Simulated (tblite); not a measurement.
## Geometry relaxation of C2H11FSSi3

The run: geometry relaxation of C2H11FSSi3. Method and program: GFN2-xTB geometry optimisation, gas phase (tblite 0.8.0).

It belongs to a series of runs on one base structure; here: CH2 inserted into a S-Si bond.

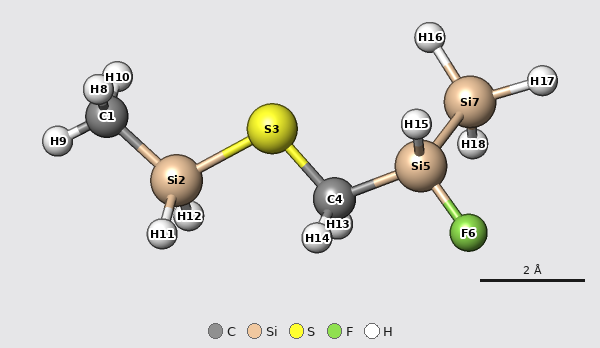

Figure 1. The structure as given in the input (ball-and-stick view, seen at a tilt; atoms are numbered from 1 in the order of the input). Bond lengths as drawn: C–H 1.08 to 1.10 Å, C–S 1.81 Å, C–Si 1.83 to 1.86 Å, F–Si 1.61 Å, H–Si 1.47 to 1.49 Å, Si–Si 2.32 Å and S–Si 2.17 Å.

## Input file
```
{"job": {"kind": "relax", "xc": "GFN2-xTB", "basis": "xTB"}, "charge": 0, "multiplicity": 1}
C     -3.393500     1.662500    -0.097200
Si    -2.404100     0.142600    -0.325300
S     -0.437400     0.436800     0.540100
C      0.390800    -1.137400     0.227000
Si     2.099200    -1.130100     0.964100
F      2.647300    -2.640600     0.902600
Si     3.474900     0.241600    -0.300700
H     -3.517600     1.921400     0.966300
H     -4.397900     1.540500    -0.521100
H     -2.941500     2.523500    -0.585500
H     -3.019900    -1.024500     0.368400
H     -2.218100    -0.193300    -1.748400
H      0.422400    -1.340800    -0.830800
H     -0.187200    -1.946400     0.699800
H      2.088300    -0.705100     2.391200
H      3.050700     1.665600    -0.212500
H      4.885400     0.165500     0.179900
H      3.449400    -0.175500    -1.729600
```

The first line tells a small driver script what to run in tblite; the rest is the geometry in Å.

Command:
```bash
OMP_NUM_THREADS=1 python <driver script> task.json out
```

## What the program printed
```
step      E/eV     max force
  0    -629.10620    1.854
  1    -629.22020    0.800
  2    -629.24607    0.337
  3    -629.26021    0.271
  4    -629.26677    0.228
  5    -629.27326    0.217
  6    -629.27921    0.227
  7    -629.28539    0.205
  8    -629.29005    0.200
  9    -629.29344    0.189
 10    -629.29566    0.115
 11    -629.29717    0.090
 12    -629.29826    0.078
 13    -629.29915    0.087
 14    -629.29997    0.071
 15    -629.30071    0.090
 16    -629.30123    0.071
 17    -629.30159    0.050
 18    -629.30194    0.050
 19    -629.30238    0.056
 20    -629.30284    0.069
 21    -629.30323    0.050
 22    -629.30354    0.040
 23    -629.30383    0.045
 24    -629.30416    0.046
 25    -629.30446    0.044
 26    -629.30464    0.032
 27    -629.30474    0.035
 28    -629.30485    0.036
 29    -629.30498    0.031
 30    -629.30511    0.027
 31    -629.30520    0.022
 32    -629.30527    0.018
 33    -629.30534    0.021
 34    -629.30543    0.028
 35    -629.30553    0.028
 36    -629.30564    0.028
 37    -629.30574    0.030
 38    -629.30584    0.024
 39    -629.30593    0.025
 40    -629.30601    0.025
 41    -629.30610    0.025
 42    -629.30622    0.033
 43    -629.30635    0.028
 44    -629.30645    0.025
 45    -629.30654    0.025
 46    -629.30664    0.030
 47    -629.30679    0.041
 48    -629.30695    0.038
 49    -629.30706    0.022
 50    -629.30712    0.018
 51    -629.30716    0.020
 52    -629.30723    0.023
 53    -629.30731    0.020
 54    -629.30736    0.018
 55    -629.30739    0.015
 56    -629.30742    0.017
 57    -629.30745    0.019
 58    -629.30749    0.014
 59    -629.30751    0.008
```

## Trajectory as extended XYZ (Å, eV, eV/Å), 12 of the 60 frames kept, from step=0 to step=59
```
18
Properties=species:S:1:pos:R:3:forces:R:3 step=0 energy=-629.10620
C    -3.3935    1.6625   -0.0972   -1.0330   1.3100   0.4490
Si   -2.4041    0.1426   -0.3253    0.7880  -1.6750  -0.0980
S    -0.4374    0.4368    0.5401   -0.3130   0.3460  -0.0490
C     0.3908   -1.1374    0.2270   -0.7580  -0.8860   0.3310
Si    2.0992   -1.1301    0.9641    1.1050   1.2470   0.5310
F     2.6473   -2.6406    0.9026   -0.0350  -0.3810   0.1030
Si    3.4749    0.2416   -0.3007    0.1970   0.1160  -0.0280
H    -3.5176    1.9214    0.9663    0.0480  -0.0890  -0.4220
H    -4.3979    1.5405   -0.5211    0.3120   0.0190   0.1430
H    -2.9415    2.5235   -0.5855   -0.0140  -0.0130   0.0390
H    -3.0199   -1.0245    0.3684    0.2170   0.3110  -0.1870
H    -2.2181   -0.1933   -1.7484    0.0300   0.0290   0.1680
H     0.4224   -1.3408   -0.8308   -0.1170   0.0540  -0.4080
H    -0.1872   -1.9464    0.6998   -0.1130   0.2470  -0.1770
H     2.0883   -0.7051    2.3912   -0.1430  -0.4410  -0.3820
H     3.0507    1.6656   -0.2125    0.1540  -0.4290  -0.0890
H     4.8854    0.1655    0.1799   -0.4070   0.0450  -0.2150
H     3.4494   -0.1755   -1.7296    0.0850   0.1890   0.2890
18
Properties=species:S:1:pos:R:3:forces:R:3 step=5 energy=-629.27326
C    -3.4024    1.6780   -0.0917   -0.0480   0.0750   0.0240
Si   -2.3888    0.1047   -0.3267   -0.0140  -0.0050  -0.0180
S    -0.4492    0.4434    0.5340    0.0640  -0.0600   0.0010
C     0.3843   -1.1671    0.2399   -0.1120   0.0190   0.0180
Si    2.1452   -1.0779    0.9688   -0.2150   0.0050   0.0280
F     2.6314   -2.6292    0.9206   -0.0030   0.0280   0.0730
Si    3.4934    0.2529   -0.3119   -0.0030  -0.0190   0.0140
H    -3.5206    1.9265    0.9604    0.0220  -0.0110  -0.0470
H    -4.3946    1.5448   -0.5151    0.0540   0.0050   0.0200
H    -2.9424    2.5315   -0.5830   -0.0020  -0.0330   0.0240
H    -3.0073   -1.0243    0.3654    0.0420  -0.0550   0.0090
H    -2.2093   -0.1986   -1.7461    0.0450  -0.0430  -0.0060
H     0.4060   -1.3337   -0.8386   -0.0490  -0.0030   0.0800
H    -0.2205   -1.9503    0.6988    0.0260   0.0730  -0.0350
H     2.0728   -0.7492    2.3881   -0.0550  -0.1640   0.0470
H     3.0633    1.6406   -0.2232    0.0000   0.1430  -0.0470
H     4.8689    0.1713    0.1614    0.1840   0.0230  -0.0210
H     3.4609   -0.1571   -1.7130    0.0650   0.0220  -0.1630
18
Properties=species:S:1:pos:R:3:forces:R:3 step=11 energy=-629.29717
C    -3.3999    1.6801   -0.0901    0.0220  -0.0410  -0.0120
Si   -2.3887    0.0991   -0.3285   -0.0370   0.0820  -0.0070
S    -0.4536    0.4488    0.5349   -0.0140   0.0180   0.0160
C     0.3586   -1.1655    0.2448    0.0490   0.0290  -0.0010
Si    2.1193   -1.0598    0.9739    0.0280  -0.0540  -0.0530
F     2.6208   -2.6102    0.9515    0.0070   0.0070  -0.0340
Si    3.5068    0.2602   -0.3196   -0.0260  -0.0020  -0.0010
H    -3.5155    1.9289    0.9611    0.0190  -0.0230  -0.0110
H    -4.3911    1.5484   -0.5125    0.0090   0.0090   0.0020
H    -2.9374    2.5330   -0.5797    0.0070  -0.0390   0.0050
H    -2.9842   -1.0420    0.3653    0.0130  -0.0230   0.0040
H    -2.1894   -0.2168   -1.7442    0.0110  -0.0140   0.0160
H     0.3798   -1.3366   -0.8311   -0.0380  -0.0040   0.0100
H    -0.2452   -1.9472    0.7026   -0.0010   0.0440   0.0240
H     2.0394   -0.8235    2.4106   -0.0590   0.0070   0.0330
H     3.0788    1.6603   -0.2479    0.0500  -0.0300  -0.0240
H     4.9013    0.1830    0.1366   -0.0650   0.0080  -0.0370
H     3.4914   -0.1338   -1.7392    0.0240   0.0260   0.0730
18
Properties=species:S:1:pos:R:3:forces:R:3 step=16 energy=-629.30123
C    -3.3996    1.6769   -0.0910    0.0070  -0.0070  -0.0030
Si   -2.3903    0.1018   -0.3287    0.0450  -0.0550   0.0070
S    -0.4573    0.4564    0.5396    0.0140   0.0200  -0.0050
C     0.3575   -1.1565    0.2454   -0.0170  -0.0030   0.0070
Si    2.1174   -1.0652    0.9738    0.0020   0.0110   0.0130
F     2.6242   -2.6126    0.9452   -0.0020  -0.0010  -0.0360
Si    3.5003    0.2595   -0.3162    0.0080   0.0090   0.0030
H    -3.5087    1.9224    0.9608   -0.0060   0.0030   0.0130
H    -4.3907    1.5512   -0.5128   -0.0180   0.0040   0.0000
H    -2.9316    2.5252   -0.5801    0.0120   0.0170  -0.0090
H    -2.9736   -1.0473    0.3635   -0.0010  -0.0080   0.0060
H    -2.1821   -0.2241   -1.7396    0.0090  -0.0030  -0.0140
H     0.3638   -1.3377   -0.8286   -0.0090   0.0250  -0.0060
H    -0.2471   -1.9314    0.7119   -0.0150   0.0030   0.0380
H     2.0154   -0.8372    2.4142   -0.0200   0.0000  -0.0300
H     3.0944    1.6631   -0.2595   -0.0080   0.0230   0.0070
H     4.8954    0.1867    0.1238    0.0170  -0.0120   0.0300
H     3.5038   -0.1249   -1.7332   -0.0170  -0.0240  -0.0220
18
Properties=species:S:1:pos:R:3:forces:R:3 step=21 energy=-629.30323
C    -3.3956    1.6712   -0.0927   -0.0020   0.0040   0.0070
Si   -2.3822    0.0937   -0.3277   -0.0350   0.0350  -0.0040
S    -0.4523    0.4668    0.5405   -0.0140   0.0000  -0.0070
C     0.3529   -1.1517    0.2498   -0.0120   0.0190   0.0080
Si    2.1161   -1.0653    0.9702   -0.0120   0.0210  -0.0220
F     2.6246   -2.6120    0.9258   -0.0070   0.0150  -0.0190
Si    3.5010    0.2634   -0.3161    0.0140   0.0040  -0.0090
H    -3.5057    1.9179    0.9598    0.0160  -0.0100  -0.0130
H    -4.3906    1.5533   -0.5111    0.0350  -0.0250  -0.0050
H    -2.9262    2.5211   -0.5809   -0.0010  -0.0270   0.0080
H    -2.9673   -1.0554    0.3660    0.0240   0.0130  -0.0050
H    -2.1735   -0.2299   -1.7409    0.0100  -0.0030   0.0230
H     0.3499   -1.3298   -0.8250   -0.0120  -0.0250   0.0250
H    -0.2532   -1.9186    0.7296    0.0040   0.0100  -0.0210
H     1.9938   -0.8439    2.4088    0.0140  -0.0070  -0.0020
H     3.1010    1.6704   -0.2629   -0.0030  -0.0120   0.0070
H     4.8957    0.1836    0.1286   -0.0040  -0.0070   0.0180
H     3.5029   -0.1287   -1.7332   -0.0140  -0.0060   0.0120
18
Properties=species:S:1:pos:R:3:forces:R:3 step=27 energy=-629.30474
C    -3.3923    1.6674   -0.0925    0.0030  -0.0030  -0.0040
Si   -2.3799    0.0931   -0.3273    0.0030   0.0070  -0.0020
S    -0.4546    0.4777    0.5390    0.0140   0.0090   0.0080
C     0.3451   -1.1424    0.2546   -0.0040  -0.0080  -0.0100
Si    2.1117   -1.0579    0.9626   -0.0100  -0.0040  -0.0030
F     2.6211   -2.6039    0.9018   -0.0070   0.0060  -0.0130
Si    3.5044    0.2665   -0.3165   -0.0070  -0.0020   0.0020
H    -3.4995    1.9127    0.9602   -0.0080   0.0030  -0.0080
H    -4.3846    1.5456   -0.5137    0.0000   0.0010   0.0040
H    -2.9200    2.5144   -0.5815   -0.0080   0.0040   0.0020
H    -2.9547   -1.0580    0.3674   -0.0010  -0.0120   0.0120
H    -2.1633   -0.2358   -1.7363    0.0020  -0.0050  -0.0140
H     0.3344   -1.3322   -0.8173   -0.0040  -0.0040  -0.0150
H    -0.2590   -1.9066    0.7398   -0.0080   0.0040   0.0140
H     1.9846   -0.8515    2.4021    0.0280   0.0010   0.0210
H     3.1050    1.6732   -0.2629    0.0070  -0.0040  -0.0010
H     4.8952    0.1784    0.1399   -0.0090  -0.0010  -0.0030
H     3.4975   -0.1344   -1.7311    0.0090   0.0070   0.0090
18
Properties=species:S:1:pos:R:3:forces:R:3 step=32 energy=-629.30527
C    -3.3911    1.6659   -0.0936   -0.0030  -0.0030  -0.0030
Si   -2.3771    0.0927   -0.3276    0.0050  -0.0050   0.0010
S    -0.4523    0.4827    0.5392   -0.0090  -0.0020  -0.0160
C     0.3406   -1.1406    0.2539    0.0020   0.0010   0.0140
Si    2.1067   -1.0552    0.9614    0.0120  -0.0100   0.0060
F     2.6172   -2.5996    0.8874   -0.0020  -0.0160  -0.0030
Si    3.5026    0.2663   -0.3146   -0.0020   0.0060   0.0010
H    -3.5001    1.9119    0.9585   -0.0050   0.0000   0.0010
H    -4.3830    1.5421   -0.5146   -0.0080   0.0030  -0.0050
H    -2.9204    2.5139   -0.5818   -0.0050   0.0030  -0.0050
H    -2.9486   -1.0600    0.3708    0.0080   0.0120  -0.0040
H    -2.1590   -0.2391   -1.7370   -0.0020   0.0020   0.0110
H     0.3265   -1.3353   -0.8177   -0.0030   0.0050   0.0140
H    -0.2638   -1.9000    0.7466   -0.0080  -0.0020  -0.0010
H     1.9937   -0.8543    2.4040    0.0100  -0.0050  -0.0060
H     3.1086    1.6736   -0.2627    0.0000   0.0140   0.0000
H     4.8918    0.1756    0.1441    0.0030  -0.0040   0.0030
H     3.4990   -0.1342   -1.7281    0.0080   0.0020  -0.0080
18
Properties=species:S:1:pos:R:3:forces:R:3 step=38 energy=-629.30584
C    -3.3938    1.6646   -0.0967   -0.0080   0.0050  -0.0010
Si   -2.3745    0.0940   -0.3279   -0.0160   0.0070  -0.0030
S    -0.4504    0.4904    0.5329    0.0180   0.0020   0.0150
C     0.3363   -1.1387    0.2615   -0.0080   0.0080   0.0000
Si    2.1073   -1.0592    0.9597   -0.0080   0.0030  -0.0140
F     2.6111   -2.6050    0.8697    0.0000  -0.0070   0.0030
Si    3.5004    0.2701   -0.3134    0.0120  -0.0010  -0.0070
H    -3.5040    1.9101    0.9559   -0.0040   0.0000  -0.0150
H    -4.3856    1.5392   -0.5186    0.0080  -0.0020   0.0020
H    -2.9248    2.5141   -0.5850   -0.0090  -0.0080   0.0040
H    -2.9383   -1.0587    0.3753   -0.0020   0.0030   0.0030
H    -2.1554   -0.2431   -1.7351   -0.0060   0.0010  -0.0060
H     0.3174   -1.3368   -0.8094    0.0160  -0.0080   0.0060
H    -0.2740   -1.8932    0.7555    0.0140   0.0120   0.0120
H     2.0114   -0.8624    2.4043    0.0000  -0.0140  -0.0090
H     3.1133    1.6806   -0.2626    0.0000  -0.0160   0.0020
H     4.8881    0.1708    0.1499   -0.0030   0.0060   0.0030
H     3.5065   -0.1306   -1.7276   -0.0020   0.0100   0.0040
18
Properties=species:S:1:pos:R:3:forces:R:3 step=43 energy=-629.30635
C    -3.3988    1.6639   -0.1006    0.0070  -0.0060  -0.0030
Si   -2.3734    0.0974   -0.3283    0.0210  -0.0010   0.0050
S    -0.4466    0.4987    0.5317   -0.0250   0.0010  -0.0130
C     0.3326   -1.1339    0.2690    0.0220  -0.0070  -0.0060
Si    2.1082   -1.0633    0.9529    0.0200  -0.0070   0.0110
F     2.6047   -2.6118    0.8554   -0.0040   0.0070  -0.0080
Si    3.5021    0.2712   -0.3137   -0.0020  -0.0120   0.0040
H    -3.5105    1.9096    0.9510   -0.0100   0.0060   0.0110
H    -4.3890    1.5353   -0.5235   -0.0100  -0.0060  -0.0060
H    -2.9316    2.5139   -0.5884    0.0000   0.0120  -0.0090
H    -2.9305   -1.0550    0.3806   -0.0050   0.0030   0.0030
H    -2.1557   -0.2455   -1.7349   -0.0040   0.0060   0.0050
H     0.3155   -1.3420   -0.7997   -0.0190  -0.0010  -0.0110
H    -0.2779   -1.8828    0.7702    0.0050   0.0030   0.0120
H     2.0269   -0.8771    2.3989   -0.0050  -0.0040   0.0100
H     3.1167    1.6812   -0.2610   -0.0080   0.0000   0.0070
H     4.8861    0.1696    0.1572    0.0160   0.0050   0.0030
H     3.5125   -0.1231   -1.7285    0.0010   0.0010  -0.0150
18
Properties=species:S:1:pos:R:3:forces:R:3 step=48 energy=-629.30695
C    -3.4043    1.6633   -0.1060   -0.0100   0.0100   0.0030
Si   -2.3700    0.1013   -0.3273   -0.0270  -0.0020   0.0000
S    -0.4446    0.5082    0.5264    0.0380  -0.0020  -0.0010
C     0.3337   -1.1289    0.2761   -0.0210   0.0100   0.0040
Si    2.1147   -1.0691    0.9489   -0.0150   0.0090   0.0000
F     2.5966   -2.6201    0.8326    0.0100  -0.0100  -0.0070
Si    3.5067    0.2695   -0.3144    0.0150   0.0110  -0.0040
H    -3.5225    1.9111    0.9452    0.0020   0.0020  -0.0130
H    -4.3934    1.5271   -0.5312    0.0140  -0.0050  -0.0010
H    -2.9421    2.5160   -0.5952   -0.0070  -0.0090   0.0050
H    -2.9233   -1.0491    0.3886   -0.0040   0.0040  -0.0020
H    -2.1576   -0.2459   -1.7334    0.0000   0.0030   0.0010
H     0.3042   -1.3492   -0.7905   -0.0060  -0.0020   0.0150
H    -0.2774   -1.8669    0.7933    0.0150  -0.0060  -0.0090
H     2.0434   -0.8976    2.3978   -0.0030  -0.0010   0.0030
H     3.1175    1.6790   -0.2553   -0.0050  -0.0110   0.0080
H     4.8890    0.1707    0.1665   -0.0030   0.0030  -0.0170
H     3.5206   -0.1131   -1.7338    0.0070  -0.0030   0.0160
18
Properties=species:S:1:pos:R:3:forces:R:3 step=54 energy=-629.30736
C    -3.4095    1.6632   -0.1099    0.0000   0.0040   0.0000
Si   -2.3686    0.1049   -0.3247    0.0010   0.0100   0.0010
S    -0.4378    0.5170    0.5198   -0.0120  -0.0040   0.0050
C     0.3319   -1.1245    0.2830    0.0080  -0.0130  -0.0040
Si    2.1170   -1.0727    0.9449    0.0080  -0.0040  -0.0020
F     2.5933   -2.6249    0.8129    0.0030   0.0060  -0.0040
Si    3.5115    0.2694   -0.3130   -0.0040   0.0000   0.0040
H    -3.5321    1.9144    0.9394   -0.0050  -0.0010   0.0040
H    -4.3956    1.5192   -0.5386   -0.0020  -0.0020   0.0000
H    -2.9513    2.5169   -0.5999    0.0040   0.0010  -0.0070
H    -2.9204   -1.0437    0.3945    0.0010   0.0000   0.0050
H    -2.1592   -0.2449   -1.7307    0.0020  -0.0010   0.0010
H     0.2941   -1.3553   -0.7805    0.0050  -0.0040  -0.0090
H    -0.2745   -1.8596    0.8093   -0.0150   0.0060   0.0070
H     2.0534   -0.9135    2.3959   -0.0030   0.0000  -0.0020
H     3.1153    1.6756   -0.2474   -0.0040   0.0080   0.0050
H     4.8936    0.1728    0.1660    0.0090   0.0020  -0.0040
H     3.5301   -0.1080   -1.7327    0.0020  -0.0070   0.0000
18
Properties=species:S:1:pos:R:3:forces:R:3 step=59 energy=-629.30751
C    -3.4115    1.6643   -0.1112   -0.0010  -0.0010  -0.0010
Si   -2.3683    0.1074   -0.3234    0.0010  -0.0060   0.0000
S    -0.4367    0.5177    0.5190    0.0040  -0.0030   0.0030
C     0.3317   -1.1257    0.2845   -0.0040   0.0050   0.0010
Si    2.1185   -1.0743    0.9431   -0.0020  -0.0010   0.0010
F     2.5943   -2.6257    0.8047    0.0060  -0.0030  -0.0020
Si    3.5132    0.2702   -0.3114    0.0040   0.0020  -0.0020
H    -3.5370    1.9162    0.9377    0.0010   0.0040  -0.0020
H    -4.3965    1.5161   -0.5410   -0.0020   0.0040  -0.0020
H    -2.9540    2.5174   -0.6032   -0.0030   0.0020   0.0010
H    -2.9193   -1.0407    0.3976    0.0010   0.0020   0.0030
H    -2.1593   -0.2445   -1.7290    0.0010  -0.0010   0.0000
H     0.2926   -1.3590   -0.7787   -0.0020  -0.0050   0.0050
H    -0.2769   -1.8559    0.8155    0.0000  -0.0010  -0.0080
H     2.0558   -0.9188    2.3944   -0.0010  -0.0010   0.0010
H     3.1132    1.6758   -0.2426    0.0030  -0.0020   0.0000
H     4.8974    0.1744    0.1631   -0.0030   0.0040   0.0010
H     3.5340   -0.1088   -1.7309   -0.0040   0.0000   0.0010
```

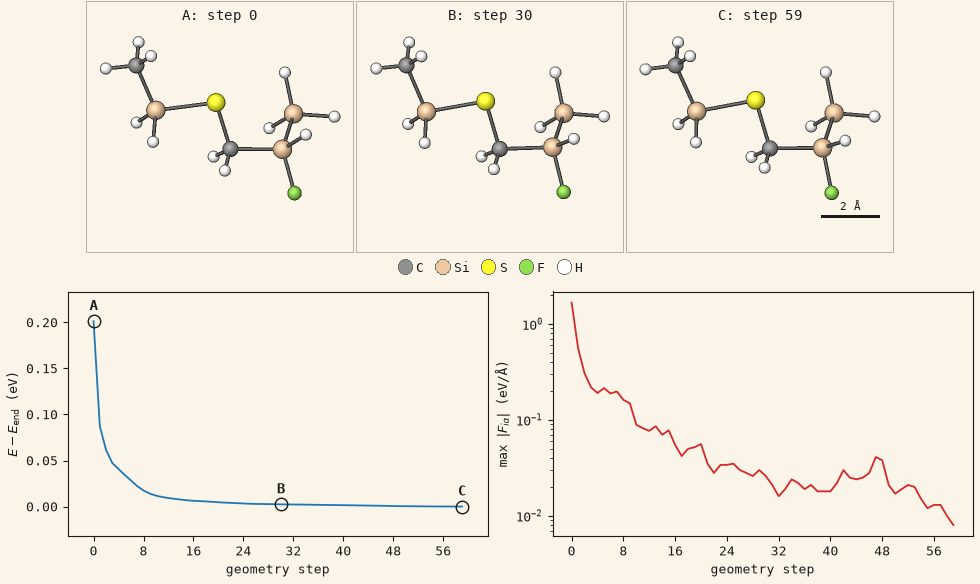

Figure 2. Frames of the relaxation (ball-and-stick view, seen at a tilt) above the curves, on which the letters mark them (steps are counted from 0).

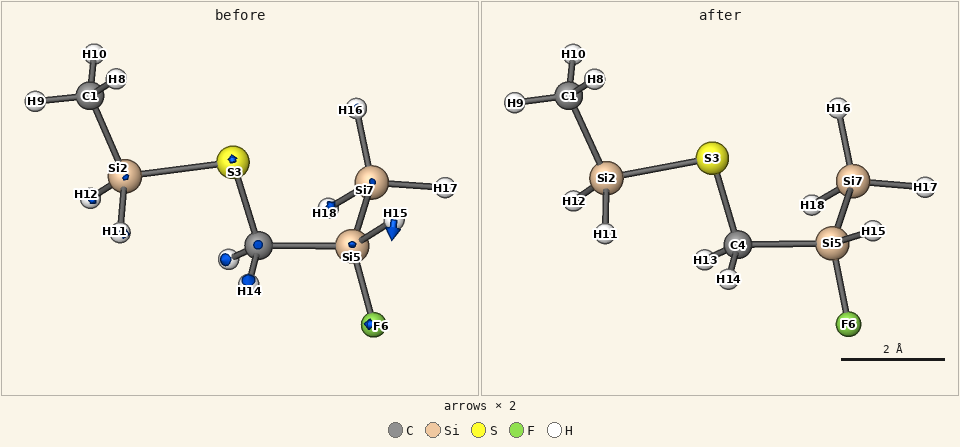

Figure 3. Before (left) and after (right) the relaxation, at one scale (ball-and-stick view, seen at a tilt). The blue arrows give the displacements, magnified 2 times. The energy falls by 0.201 eV in 59 geometry steps. The largest force component goes from 1.7 to 0.008 eV/Å. The largest move after the best rigid fit is that of H15, 0.22 Å. Largest moves by element: H 0.22 Å, F 0.11 Å, S 0.08 Å, C 0.08 Å, Si 0.06 Å. Distances before and after: C1–Si2 1.828 → 1.886 Å, C4–Si5 1.861 → 1.905 Å, Si2–H11 1.491 → 1.463 Å, Si7–H17 1.492 → 1.466 Å. Among the angles that change: Si7–Si5–H15 111.0° → 120.3°, F6–Si5–H15 107.9° → 101.4°, C4–Si5–F6 107.1° → 102.6°. (Atoms are counted from 1 in the order of the input.)

## Summary

| quantity | value |
| --- | --- |
| outcome | converged |
| total energy | −629.3075 eV |
| hardware | 1 CPU thread, shared host |
| wall time | 0.95 s |
| peak memory | 0.18 GiB |

Hardware: one thread of Arm Neoverse N1. The machine was shared with other jobs.
